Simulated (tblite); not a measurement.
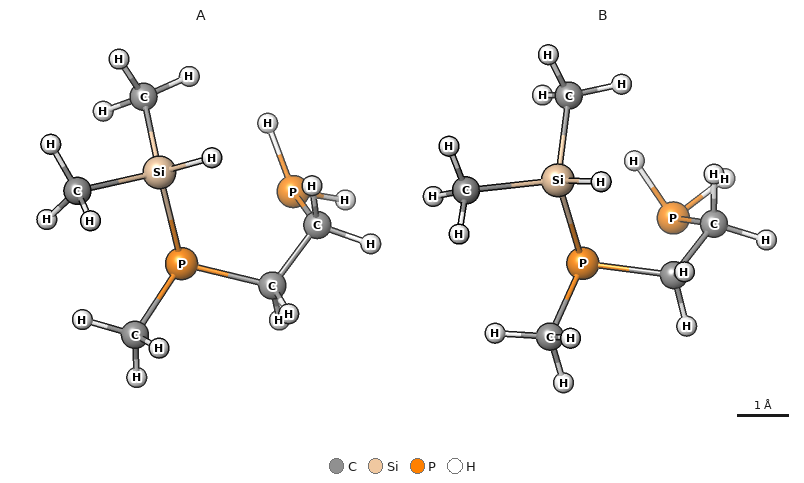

Two geometries of C₅H₁₆P₂Si, drawn at one scale. One is the start of a relaxation, the other its converged end. The picture is a ball-and-stick view, seen at a tilt.

Theory: GFN2-xTB geometry optimisation, gas phase (tblite). 

### Which geometry has the lower energy?

Structure B is the relaxed one. An H atom moves most after the best rigid fit: 1.03 Å. By element the largest moves are H 1.03 Å, P 0.75 Å, C 0.54 Å, Si 0.21 Å. Near-neighbour distances that change, for instance: P–P 3.280 → 2.910 Å, H–P 1.445 → 1.393 Å, C–H 1.137 → 1.085 Å, P–Si 2.209 → 2.259 Å. Bond angles that change, for instance: H–P–H 113.1° → 91.4°, C–P–H 112.9° → 94.7°, C–P–H 112.4° → 96.9°. Among other motions, groups turn about C–P by about 35°, C–C by about 20°. Over 210 geometry steps the energy falls by 41.4 kcal/mol. The run took 3.2 s on 1 thread of Intel(R) Xeon(R) Platinum 8375C CPU @ 2.90GHz, on a shared host.
